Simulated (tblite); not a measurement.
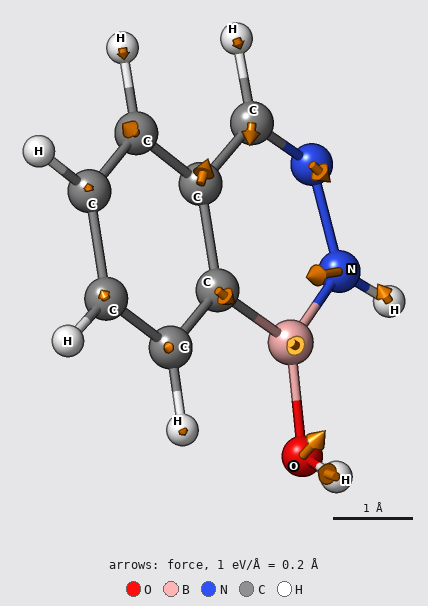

Starting geometry of C7H7BN2O with the computed forces as orange arrows. A ball-and-stick model, seen from a free direction.

All numbers below come from tblite, GFN2-xTB geometry optimisation, gas phase. 

**Is this structure relaxed? If not, where do the atoms go?**

It isn't relaxed: the largest force vector, on an N atom, is 3.53 eV/Å. The final displacements follow the starting forces only in part (cosine between the two patterns 0.53). Over 58 geometry steps the energy falls by 25.5 kcal/mol. An H atom moves most after the best rigid fit: 0.54 Å. Largest moves by element: H 0.54 Å, O 0.39 Å, N 0.13 Å, B 0.09 Å, C 0.07 Å. Among the contacts that change: B–O 1.463 → 1.359 Å, B–N 1.522 → 1.418 Å, N–N 1.413 → 1.342 Å, H–O 1.014 → 0.956 Å. Bond angles that change, for instance: N–N–H 122.3° → 111.6°, O–B–C 119.1° → 128.1°, B–N–N 116.7° → 125.7°. Among other motions, torsion angles change about B–O by about 60°.

Cost: the GFN2-xTB geometry optimisation behind this (18 atoms in its input) took 0.35 s on one thread of Arm Neoverse V2, with a peak memory of 0.18 GiB. The host was shared with other jobs, which can slow a run.
